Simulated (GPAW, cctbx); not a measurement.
## How far are the atoms of LiPb from free atoms?

Aim: compute the bonding part of the density of LiPb, find which reflections carry it, and see how it biases an ordinary refinement.

The structure was built from the caesium chloride structure type, with a starting volume within about 10 % of a database entry's, and then relaxed; it need not be the stable form. All numbers below are calculated.

### 1. Find the equilibrium geometry

The density hangs on the geometry, so cell and atoms are relaxed first, with the symmetry held. The cutoff is set higher than for the density because stress converges slowly with plane waves.

Settings: GPAW 26.7.0, PBE, 670 eV, 5×5×5 k-points, Fermi–Dirac width 0.1 eV, BFGS to 0.03 eV/Å.

```text
cell
1.0
     3.594001629    0.000000000    0.000000000
     0.000000000    3.594001629    0.000000000
     0.000000000    0.000000000    3.594001629
Li Pb
1 1
Direct
0.000000000 0.000000000 0.000000000
0.500000000 0.500000000 0.500000000
```

```console
$ OMP_NUM_THREADS=1 mpirun -n 4 gpaw python run.py > gpaw.log
```

```text
BFGS:    0       -6.193990        0.106863
BFGS:    1       -6.194458        0.098375
BFGS:    2       -6.196944        0.005103
cell  3.5596 3.5596 3.5596  90.00 90.00 90.00
volume 45.104 A^3, largest force 0.000 eV/A, largest stress 0.04 GPa
```

After 2 steps the volume has changed by -2.8 % and the energy by -0.003 eV; the largest stress left is 0.04 GPa. It took 7.4 s on 4 cores of Arm Neoverse V2 (shared host), peak memory 0.65 GiB.

Relaxed structure: Pm-3m (no. 221), a = 3.5596 Å, b = 3.5596 Å, c = 3.5596 Å, α = 90.00°, β = 90.00°, γ = 90.00°.

| atom | mult. | x | y | z |
| --- | --- | --- | --- | --- |
| Pb1 | 1 | 1/2 | 1/2 | 1/2 |
| Li1 | 1 | 0 | 0 | 0 |

### 2. Density and charge transfer

X-rays see the whole electron density, so the PAW density is rebuilt with its core regions. Subtracting spherical free atoms from the same code cancels the cores and leaves the deformation density Δρ, the part due to bonding.

Settings: PBE, 550 eV, 7×7×7 k-points, Fermi–Dirac width 0.1 eV; primitive cell of 2 atoms.

```console
$ OMP_NUM_THREADS=1 mpirun -n 4 gpaw python run.py > gpaw.log
```

```text
|iter:   1|       0s |   -6.442459 | +0.19 |       |
|iter:   2|       0s |   -6.421550 | -2.11 | -1.47 |
|iter:   3|       0s |   -6.314800 | -1.70 | -1.51 |
...
|iter:   7|       0s |   -6.313205c| -6.47 | -4.04c|
|iter:   8|       1s |   -6.313205c| -7.21 | -4.54c|
|iter:   9|       1s |   -6.313205c| -7.77c| -5.23c|
```

```text
grid (40, 40, 40)  electrons 85.000  moved by bonding 0.142 e
deformation density beyond 0.5 A of the nuclei: max 0.014, min -0.030 e/A^3
atom        x       y       z   Voronoi charge  moment
Pb1    0.5000  0.5000  0.5000      0.014       0.00
Li2    0.0000  0.0000  0.0000     -0.014       0.00
mean inner potential of superposed free atoms 17.535 V
total magnetic moment 0.000 muB
```

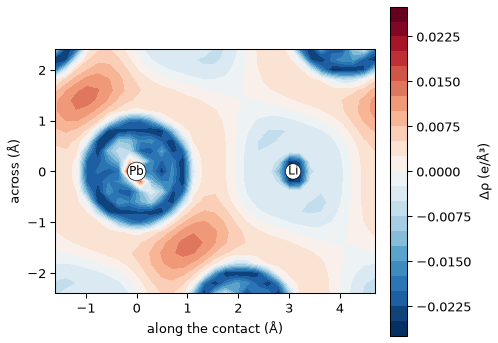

Deformation density in a plane through the shortest contact of the Pb atom at the origin; red gains electrons, blue loses them.

Hardly any net charge crosses the Voronoi midplanes, which need not mean no transfer: free-atom tails already reach into the neighbours' cells. Along the shortest contact from the Pb atom at the map's origin, Pb–Li at 3.08 Å, Δρ is 0.00 e/Å³ at the midpoint: little piles up between the atoms, as is usual in a metallic crystal, which this run finds. Point values carry grid noise of about 0.01 e/Å³. The run needed 9 iterations, 4.1 s.

### 3. Structure factors

The Fourier components of Δρ, added to those of the free atoms, give the static X-ray structure factors; the Mott–Bethe relation turns them into the Fourier components V of the potential that fast electrons feel.

```text
static structure factors of the conventional cell: F in electrons, V (Mott-Bethe) in volts
   h  k  l      d  |F| table  |F| free   |F| DFT   change   |V| free  |V| DFT  change %
   0  1  0  3.5596    72.475    72.420    72.383   -0.037     8.473    8.520      0.6
   0  1  1  2.5170    71.390    71.355    71.272   -0.083     8.785    8.839      0.6
   1  1  1  2.0551    64.411    64.401    64.359   -0.042     6.266    6.284      0.3
   0  2  0  1.7798    64.693    64.674    64.668   -0.006     6.543    6.545      0.0
   0  2  1  1.5919    59.197    59.195    59.206    0.011     5.100    5.098     -0.1
   1  2  1  1.4532    59.953    59.929    59.945    0.016     5.380    5.377     -0.1
   0  2  2  1.2585    56.273    56.239    56.257    0.019     4.629    4.626     -0.1
   1  2  2  1.1865    52.267    52.253    52.271    0.017     3.827    3.824     -0.1
   0  3  0  1.1865    52.267    52.253    52.268    0.015     3.827    3.825     -0.1
   0  3  1  1.1256    53.275    53.236    53.246    0.010     4.090    4.089     -0.0
   1  3  1  1.0733    49.741    49.726    49.739    0.012     3.427    3.425     -0.0
   2  2  2  1.0276    50.758    50.720    50.725    0.005     3.678    3.678     -0.0
   0  3  2  0.9873    47.604    47.589    47.598    0.008     3.111    3.110     -0.0
   1  3  2  0.9513    48.603    48.567    48.567   -0.000     3.351    3.351      0.0
```

The largest X-ray change is -0.08 e on 011, 0.1 % of |F|. For electrons V goes as (Z − F)/g², so a change of F counts against Z − F, which is small at low angle and wherever the atoms' terms cancel: |V| of 010 moves by +0.6 % (8.47 to 8.52 V) against -0.1 % in |F|. The last three rows change by 0.01 e or less, against 0.08 e at the top: the effect is concentrated at low angle. The tabulated Hartree–Fock atoms differ from the free DFT atoms by up to 0.05 e, so the choice of reference atom matters too.

### 4. The functional ladder

The same geometry is run with other functionals, to see whether the bonding signal is larger than the spread between approximations. Free atoms are LDA for LDA and PBE otherwise; meta-GGAs and hybrids keep PBE cores. Any other changed setting is in the row's label.

| run | ΔF 011 (e) | ΔF 111 (e) | ΔF 010 (e) | q(Li) (e) | moved (e) | time |
| --- | --- | --- | --- | --- | --- | --- |
| PBE | -0.083 | -0.042 | -0.037 | -0.014 | 0.142 | 4.1 s |
| LDA | -0.081 | -0.048 | -0.034 | -0.008 | 0.140 | 3.8 s |
| revPBE | -0.082 | -0.040 | -0.034 | -0.013 | 0.147 | 4.1 s |
| r2SCAN | -0.091 | -0.048 | -0.006 | +0.020 | 0.178 | 7.7 s |
| PBE 300 eV | -0.086 | -0.043 | -0.039 | -0.016 | 0.163 | 3.5 s |
| PBE 750 eV | -0.083 | -0.042 | -0.037 | -0.014 | 0.138 | 5.3 s |
| PBE 3×3×3 | -0.064 | -0.014 | -0.047 | -0.036 | 0.113 | 3.5 s |
| PBE 1×1×1 (unsound) | +0.023 | -0.041 | -0.142 | -0.085 | 0.488 | 3.3 s |

At the base's settings ΔF(011) spans -0.091 to -0.081 e, a spread of 12 % of the PBE value; over the three listed reflections the spread is at most 84 %, so the sign holds and the size hangs on the functional. The run marked unsound (k-mesh far too coarse) misses ΔF(011) by 0.106 e. Times are from shared hosts.

### 5. Refining ordinary atoms against data with bonding

Routine crystallography fits spherical atoms. To see the bias, intensities are simulated from tabulated atoms plus the DFT change ΔF, so that bonding alone can misfit (2944 reflections of the full sphere, merged to the counts below, to 0.4 Å, 1 % proportional noise plus counting noise, assumed isotropic U as listed, Δρ smeared by the mean U) and refined with cctbx over different ranges.

| range | data | R1 | GooF | U Pb1 (true 0.0029) | U Li1 (true 0.0075) | largest shift (Å) | Δρ max, min (e/Å³) |
| --- | --- | --- | --- | --- | --- | --- | --- |
| all data | 104 | 0.0010 | 0.82 | 0.0029 | 0.0076 | 0.0000 | 0.23, -0.19 |
| low resolution, d > 0.84 | 17 | 0.0010 | 0.72 | 0.0029 | 0.0069 | 0.0000 | 0.05, -0.06 |
| high order, d < 0.75 | 81 | 0.0010 | 0.76 | 0.0029 | 0.0076 | 0.0000 | 0.19, -0.13 |
| occupancies free, d > 0.7 | 26 | 0.0011 | 0.96 | 0.0029 | 0.0099 | 0.0000 | 0.20, -0.10 |

With all data GooF is 0.82, so at this noise the bonding hardly shows; the top residual peak lies 0.67 Å from Pb and 2.75 Å from Li. No U is off by more than 3 s.u. at low resolution. Symmetry fixes every coordinate, so the shifts are zero by construction. With Pb1 held at 1 and the scale free, the other occupancies refine to Li1 1.051(0.030), within three s.u. of full.

### 6. Answer

Bonding moves 0.14 e in the primitive cell of LiPb and changes the structure factors of the conventional cell in the table above by at most 0.08 e (011, 0.1 %). The shortest bond, Pb–Li, has Δρ = 0.00 e/Å³ at its midpoint, with no localised bond charge. At the base's settings ΔF(011) spans -0.091 to -0.081 e, a spread of 12 % of the PBE value; over the three listed reflections the spread is at most 84 %, so the sign holds and the size hangs on the functional. With all data GooF is 0.82, so at this noise the bonding hardly shows. Limits: static density, frozen cores, no spin–orbit coupling.

[Outputs are excerpts: Python notices, other lines and further rows are left out; steps that failed or that the build refused (PBEsol, TPSS) are not shown.]

[Logs are printed without paths, hosts, clocks, repeated set-up lines and the standing remarks that a program may print on its own settings, such as how far it seeks lower states.]
